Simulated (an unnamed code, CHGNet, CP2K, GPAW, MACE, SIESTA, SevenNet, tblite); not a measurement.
## Running 1T-ZrSe2/h-AlN heterobilayer (77 atoms) with CP2K

How near does CP2K come to plane waves for 1T-ZrSe2/h-AlN heterobilayer (77 atoms)?

Main program and level: CP2K 2026.2; the method is named at each step.

## (1) The starting structure

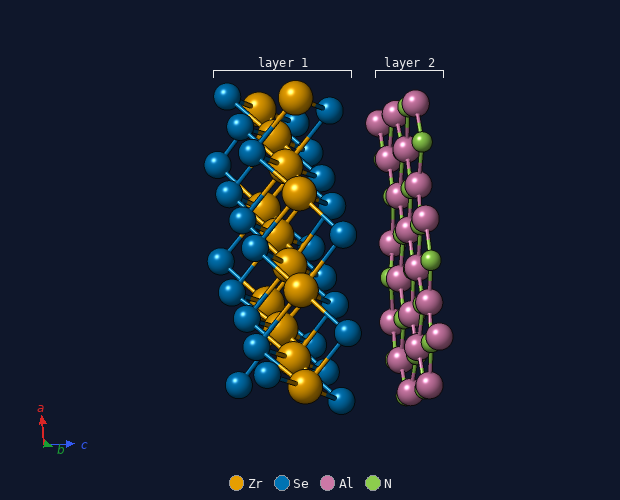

The starting structure, seen from the side, with the c axis across the page (zirconium orange, selenium blue, aluminium pink, nitrogen green). Some periodic images of atoms are drawn too.

The cell holds 77 atoms: 13 Zr, 26 Se, 19 Al and 19 N. Its edges and angles: a = 13.618 Å, b = 13.618 Å, c = 22.410 Å, α = 90.0°, β = 90.0°, γ = 120.0°. 13 cells of 1T-ZrSe2 (a = 3.77 Å, strained +0.19 %) and 19 cells of h-AlN (a = 3.13 Å, -0.19 %) on one hexagonal cell, twist 9.52 deg; facing planes 3.23 Å apart; 16 Å of vacuum; displaced by a Gaussian of 0.01 Å. Then every atom was moved at random, 0.05 Å r.m.s. a Cartesian component. Regions: layer 1, 39 atoms (13 Zr and 26 Se); layer 2, 38 atoms (19 Al and 19 N). Vacuum lies along c.

The yardstick, on the same geometry:

| Quantity | Value |
| --- | --- |
| method | Kohn-Sham DFT, PBE, PAW, plane waves (unnamed code); cutoff 420 eV, Γ point, fermi-dirac smearing of 0.05 eV; PAW set soft_2 |
| r.m.s. force component | 1.339 eV/Å |
| longest force | 7.158 eV/Å |
| gap (highest filled to lowest empty level) | 0.5804 eV |
| SCF cycles | 12 |
| time | 66 s on 4 threads of Arm Neoverse V1, shared host |
| CPU time | 4.3 min |

## (2) PBE, DZVP-UZH, 210/50 Ry, diagonalisation

Method: Kohn-Sham DFT, PBE, GTH-PBE pseudopotentials, Gaussian and plane waves, DZVP-MOLOPT (UZH set), diagonalisation.

Input file input.inp:

```
&GLOBAL
  PROJECT cell
  RUN_TYPE ENERGY_FORCE
  PRINT_LEVEL LOW
&END GLOBAL
&FORCE_EVAL
  METHOD QS
  &DFT
    BASIS_SET_FILE_NAME BASIS_MOLOPT_UZH
    POTENTIAL_FILE_NAME POTENTIAL_UZH
    &MGRID
      CUTOFF 210
      REL_CUTOFF 50
    &END MGRID
    &QS
      EPS_DEFAULT 1.0E-12
    &END QS
    &SCF
      SCF_GUESS ATOMIC
      EPS_SCF 5.0E-06
      MAX_SCF 200
      ADDED_MOS 42
      &DIAGONALIZATION
        ALGORITHM STANDARD
      &END DIAGONALIZATION
      &SMEAR ON
        METHOD FERMI_DIRAC
        ELECTRONIC_TEMPERATURE [K] 580
      &END SMEAR
      &MIXING
        METHOD BROYDEN_MIXING
        ALPHA 0.2
        NBROYDEN 12
        BETA 0.05
      &END MIXING
      &PRINT
        &RESTART OFF
        &END RESTART
      &END PRINT
    &END SCF
    &XC
      &XC_FUNCTIONAL PBE
      &END XC_FUNCTIONAL
    &END XC
    &PRINT
      &MULLIKEN ON
      &END MULLIKEN
      &HIRSHFELD ON
        SHAPE_FUNCTION DENSITY
      &END HIRSHFELD
      &MO ON
        EIGENVALUES T
        OCCUPATION_NUMBERS T
        MO_INDEX_RANGE 221 244
        &EACH
          QS_SCF 0
        &END EACH
        ADD_LAST NUMERIC
      &END MO
    &END PRINT
  &END DFT
  &SUBSYS
    &CELL
      A 13.61810 0.00000 0.00000
      B -6.80905 11.79362 0.00000
      C 0.00000 0.00000 22.41000
    &END CELL
    &COORD
      Zr -4.21814 9.18239 9.58677
      Se -2.67909 10.59279 11.15413
      Se -2.13716 8.46275 7.93717
      Zr -1.53857 6.33317 9.63294
      Se -0.01661 7.82460 11.14853
      Se 0.51510 5.71318 8.05281
      Zr -0.51973 9.99427 9.57288
      Se 1.10259 11.40761 11.12813
      Se 1.61797 9.37829 8.02121
      Zr 6.79005 11.74609 9.64280
      Se 1.56499 1.53600 11.11738
      Se -4.74958 11.17493 7.87577
      Zr 1.16217 3.63975 9.62016
      Se 2.54767 5.15829 11.15973
      Se 3.04712 3.02400 7.94793
      Zr 2.03509 7.15071 9.62330
      Se 3.71951 8.76903 11.17654
      Se 4.24013 6.63934 8.02278
      Zr 3.13822 10.90591 9.64190
      Se 11.56953 0.55359 11.21240
      Se 5.24998 10.21434 8.04721
      Zr 3.67369 0.92096 9.57691
      Se 5.22506 2.49777 11.18438
      Se 5.80090 0.31607 8.00530
      Zr 4.74659 4.43204 9.60941
      Se 6.32942 6.05107 11.24422
      Se 6.79707 3.89402 7.99006
      Zr 5.74289 8.14727 9.59753
      Se 7.29488 9.71877 11.20433
      Se 7.79003 7.48576 8.07007
      Zr 7.29447 1.72694 9.56817
      Se 8.86375 3.30717 11.25565
      Se 9.44456 1.23503 8.01987
      Zr 8.42000 5.45750 9.63115
      Se -3.68635 6.98548 11.24623
      Se 10.48995 4.81050 8.05079
      Zr 11.03693 2.71159 9.52806
      Se -1.00175 4.22259 11.13575
      Se -0.47622 2.18866 8.07993
      Al 4.36167 9.21306 14.46140
      N 5.05626 7.61278 14.40672
      Al 6.51197 4.24393 14.43495
      N 7.27969 2.70923 14.41859
      Al 6.89641 7.29943 14.38789
      N 7.58065 5.85247 14.45647
      Al 7.17259 10.49738 14.39462
      N 7.88522 8.88496 14.32514
      Al 1.87977 11.18943 14.35248
      N 2.52772 9.47771 14.39887
      Al 9.01559 2.46227 14.39574
      N 9.81375 0.91448 14.43271
      Al 9.30940 5.57331 14.32671
      N 10.11893 3.95063 14.42823
      Al -3.89702 8.63423 14.41254
      N -3.15021 6.91212 14.48403
      Al 11.50872 0.61858 14.39372
[... 17 atom lines left out ...]
      Al 3.99358 6.25097 14.41142
      N 4.74237 4.48158 14.44235
      Al 6.06863 1.20389 14.48538
      N 0.02921 11.33308 14.41971
    &END COORD
    &KIND Zr
      BASIS_SET DZVP-MOLOPT-PBE-GTH-q12
      POTENTIAL GTH-PBE-q12
    &END KIND
    &KIND Se
      BASIS_SET DZVP-MOLOPT-PBE-GTH-q6
      POTENTIAL GTH-PBE-q6
    &END KIND
    &KIND Al
      BASIS_SET DZVP-MOLOPT-PBE-GTH-q3
      POTENTIAL GTH-PBE-q3
    &END KIND
    &KIND N
      BASIS_SET DZVP-MOLOPT-PBE-GTH-q5
      POTENTIAL GTH-PBE-q5
    &END KIND
  &END SUBSYS
  &PRINT
    &FORCES ON
    &END FORCES
  &END PRINT
&END FORCE_EVAL
```

Command:

```sh
$ OMP_NUM_THREADS=2 cp2k.psmp -i input.inp > output.txt
```

Numbers of over 12 decimals in the logs are rounded to 6 here.

Log:

```text
CP2K| version string:                                       CP2K version 2026.2
 CP2K| Input file name                                                 input.inp
 GLOBAL| Basis set file name                                    BASIS_MOLOPT_UZH
 GLOBAL| Potential file name                                       POTENTIAL_UZH
 GLOBAL| Run type                                                   ENERGY_FORCE
 GLOBAL| Total number of message passing processes                             1
 GLOBAL| Number of threads for this process                                    2
 TOTAL NUMBERS AND MAXIMUM NUMBERS
  Total number of            - Atomic kinds:                                   4
                             - Atoms:                                         77
                             - Shell sets:                                    77
                             - Shells:                                       424
                             - Primitive Cartesian functions:                366
                             - Cartesian basis functions:                   1299
                             - Spherical basis functions:                   1170
  Maximum angular momentum of- Orbital basis functions:                        3
                             - Local part of the GTH pseudopotential:          2
                             - Non-local part of the GTH pseudopotential:      4
 SCF PARAMETERS         Density guess:                                    ATOMIC
                        max_scf:                                             200
                        eps_scf:                                        5.00E-06
                        added MOs                                        42    0
                        Mixing method:                            BROYDEN_MIXING
                                                charge density mixing in g-space
                        Smear method:                                FERMI_DIRAC
                        Electronic temperature [K]:                        580.0
                        Electronic temperature [a.u.]:                  1.84E-03
                        Accuracy threshold:                             1.00E-10
 Extrapolation method: initial_guess
 Number of electrons:                                                        464
 Number of occupied orbitals:                                                232
 Number of molecular orbitals:                                               274
 Number of orbital functions:                                               1170
 Number of independent orbital functions:                                   1170
 SCF WAVEFUNCTION OPTIMIZATION
  Step     Update method      Convergence         Total energy    Change
     1 NoMix/Diag. 0.20E+00     1.90083715     -1086.0560845036 -1.09E+03
     2 Broy./Diag. 0.20E+00     0.24950128     -1047.7960052983  3.83E+01
     3 Broy./Diag. 0.20E+00     0.35748632     -1072.6048883085 -2.48E+01
     4 Broy./Diag. 0.20E+00     0.26517792     -1085.1827782381 -1.26E+01
[...]
18 Broy./Diag. 0.20E+00     0.00000641     -1082.9727791090 -1.47E-04
    19 Broy./Diag. 0.20E+00     0.00000068     -1082.9728161513 -3.70E-05
  *** SCF run converged in    19 steps ***
  Electronic density on regular grids:       -464.0000002099       -0.0000002099
  Core density on regular grids:              463.9999999993       -0.0000000007
  Total charge density on r-space grids:       -0.0000002106
  Total charge density g-space grids:          -0.0000002106
  Overlap energy of the core charge distribution:               1.97898e-07
  Self energy of the core charge distribution:              -2203.790509
  Core Hamiltonian energy:                                    525.601001
  Hartree energy:                                             790.428851
  Exchange-correlation energy:                               -195.211944
  Electronic entropic energy:                                  -0.000215549
  Fermi energy:                                                -0.024527
  Total energy:                                             -1082.972816
  Total energy (extrapolated to T->0):                      -1082.972708
 MO| EIGENVALUES AND OCCUPATION NUMBERS
 MO|
 MO|  Index      Eigenvalue [a.u.]        Eigenvalue [eV]             Occupation
 MO|    221              -0.064046              -1.742777               2.000000
 MO|    222              -0.063142              -1.718192               2.000000
 MO|    223              -0.059944              -1.631153               2.000000
[...]
MO|    243               0.001535               0.041758               0.000001
 MO|    244               0.003055               0.083130               0.000001
 MO| Sum:                                                             464.000000
 MO| E(Fermi):           -0.024527 a.u.         -0.667417 eV
 !-----------------------------------------------------------------------------!
                     Mulliken Population Analysis
 #  Atom  Element  Kind  Atomic population                           Net charge
       1     Zr       1         12.111812                             -0.111812
       2     Se       2          5.957313                              0.042687
       3     Se       2          5.961495                              0.038505
[...]
76     Al       3          1.924616                              1.075384
      77     N        4          6.123463                             -1.123463
 # Total charge                            464.000000                  0.000000
 !-----------------------------------------------------------------------------!
 !-----------------------------------------------------------------------------!
                           Hirshfeld Charges
  #Atom  Element  Kind  Ref Charge     Population                    Net charge
      1       Zr     1      12.000         11.747                         0.253
      2       Se     2       6.000          6.070                        -0.070
      3       Se     2       6.000          6.139                        -0.139
[...]
76       Al     3       3.000          2.551                         0.449
     77       N      4       5.000          5.472                        -0.472
  Total Charge                                                            0.000
 !-----------------------------------------------------------------------------!
 ENERGY| Total FORCE_EVAL ( QS ) energy [hartree]          -1082.972794
 FORCES| Atomic forces [hartree/bohr]
 FORCES|   Atom     x               y               z               |f|
 FORCES|      1 -5.08830207E-04 -1.62503862E-02 -1.06546856E-02   1.94385258E-02
 FORCES|      2  7.96770408E-03  5.25140034E-03  4.92352296E-03   1.07379045E-02
 FORCES|      3  3.58097000E-03  1.04522041E-03  1.03511965E-02   1.10028679E-02
[...]
FORCES|     76  1.15141915E-01  5.03732865E-03 -2.27858503E-03   1.15274573E-01
 FORCES|     77  1.90254380E-02  2.74734440E-02  5.47079818E-03   3.38627679E-02
 FORCES| Sum    -9.40193637E-04 -7.27731628E-03  7.62650920E-03
 FORCES| Total atomic force                                       1.05833331E-02
```

Hardware: 2 threads of Arm Neoverse V1, shared host.

Banners, paths, timers and routine set-up lines are dropped from the logs unmarked, and long logs keep their key lines alone; longer cuts are marked.

Compared with the plane-wave run:

* r.m.s. force component: 1.325 eV/Å
* r.m.s. difference of force components: 66.34 meV/Å
* longest difference of force vectors: 253.8 meV/Å
* force difference over r.m.s. force: 4.953 %
* slope of forces against the reference's: 0.9883
* correlation of force components: 0.9988
* gap (highest filled to lowest empty level): 0.573 eV
* gap difference: -0.0074 eV

This is a coarse setting, run to see what it loses.

Length of the force difference by element (eV/Å):

| element | atoms | mean | most |
| --- | --- | --- | --- |
| Al | 19 | 0.068 | 0.18 |
| N | 19 | 0.13 | 0.25 |
| Se | 26 | 0.14 | 0.16 |
| Zr | 13 | 0.047 | 0.071 |

Levels nearest the highest filled one (eV from it): -0.80, -0.78, -0.69, -0.65, -0.59, -0.53, -0.49, -0.38, -0.37, -0.30, -0.26, 0.00, 0.57, 0.63, 0.67, 0.70, 0.74, 0.76, 0.85, 0.86, 0.88, 0.95, 0.98, 1.03.

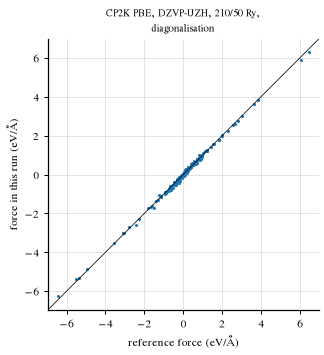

Force components against those of the reference; the line marks equality.

The surroundings of Se26, picked at random, nearest first, numbered as they follow in the input and with coordinates relative to it.

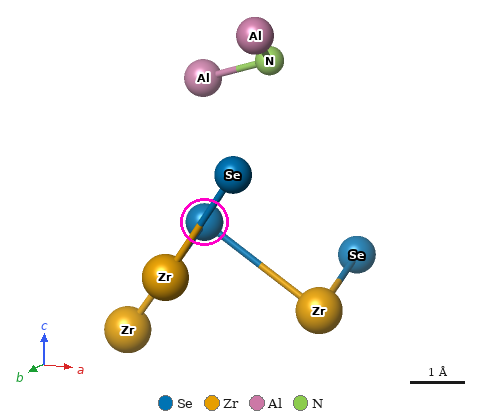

The atoms of the table, within 3.7 Å (arrows a, b, c point along x, y, z); some may hide others; the central atom is ringed.

| atom | x | y | z | distance (Å) | bonds | Hirshfeld charge (e) | Fx | Fy | Fz (eV/Å) |
| --- | --- | --- | --- | --- | --- | --- | --- | --- | --- |
| Se26 | 0.00 | 0.00 | 0.00 | 0.00 | 3 | -0.08 | -0.42 | -0.21 | -0.21 |
| Zr34 | 2.09 | -0.59 | -1.61 | 2.71 | 6 | 0.25 | -0.08 | -0.29 | 0.44 |
| Zr28 | -0.59 | 2.10 | -1.65 | 2.73 | 6 | 0.24 | -0.08 | -0.48 | 0.24 |
| Zr25 | -1.58 | -1.62 | -1.63 | 2.79 | 6 | 0.26 | 0.30 | 1.21 | -0.65 |
| Al44 | 0.57 | 1.25 | 3.14 | 3.43 | 3 | 0.44 | -3.00 | 6.30 | -0.24 |
| N45 | 1.25 | -0.20 | 3.21 | 3.45 | 3 | -0.49 | 0.86 | -6.25 | 0.17 |
| Al42 | 0.18 | -1.81 | 3.19 | 3.67 | 3 | 0.45 | -0.05 | 2.74 | 0.04 |
| Se23 | -1.10 | -3.55 | -0.06 | 3.72 | 3 | -0.06 | 0.09 | -0.92 | 0.39 |
| Se35 | 3.60 | 0.93 | 0.00 | 3.72 | 3 | -0.09 | 0.11 | 0.04 | -0.38 |

Forces lie 5.0 % from the reference's.

The forces add up to 0.54 eV/Å instead of zero, usually a sign of too coarse a grid.

## (3) Results

```
force difference from the reference : CP2K PBE, DZVP-UZH, 210/50 Ry, diagonalisation (coarse), 5.0 %
```

**Reading.** Runs with settings chosen to be coarse differ by 5.0 % (CP2K PBE, DZVP-UZH, 210/50 Ry, diagonalisation), their programs' other errors included. PBE gaps agree with the reference's 0.580 eV within 0.008 eV. These are spacings on the run's k-points, which needn't hold the band edges. The potentials hold different valence shells: 724 electrons in the reference, 464 in CP2K with DZVP-UZH; this bears on differences. The reference's PBE has no dispersion term, which matters for the binding between molecules or layers. The electronic-structure runs sample only Γ, in a cell whose shortest periodic width is 12 Å.

[Also dropped from logs without a mark: logging warnings of Python, and SIESTA's first energy breakdown and zero terms.]

[Logs are printed without paths, hosts, clocks, repeated set-up lines and the standing remarks that a program may print on its own settings, such as how far it seeks lower states.]

[Hosts, paths, dates, database ids (printed as entryN), source tags and the programs' standing remarks are cut or masked in the printed files.]
